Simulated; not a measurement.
# Structure: 1T-GeS₂ bilayer

1T-GeS₂ bilayer; a = 3.374 Å in the plane. The picture shows the structure after relaxing cell and atoms with PBEsol with D3(BJ) dispersion.

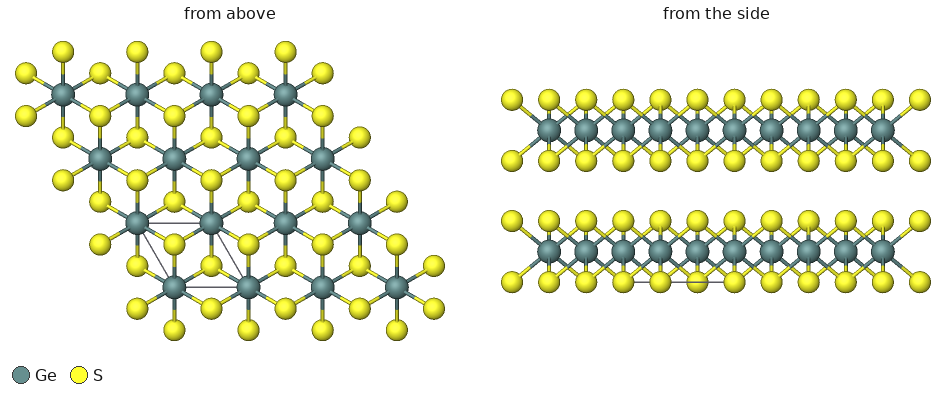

Two layers lie on one another. The gap between them, from the highest nuclei of one to the lowest of the next, measures 2.73 Å, and no bonds cross it. The closest atoms on its two sides are 3.36 Å apart. Each Ge has six S neighbours, 2.39 Å away, at the corners of a regular octahedron. Seen from above, the upper and lower neighbours of Ge show at different places, turned by about 60°, which tells the octahedron from a prism.

Run time: 46 s on 4 threads of Arm Neoverse V2, shared host (cell relaxation, PBEsol-D3(BJ), GeS2, 6 atoms, k-mesh 12×12×1, cutoff 420 eV).
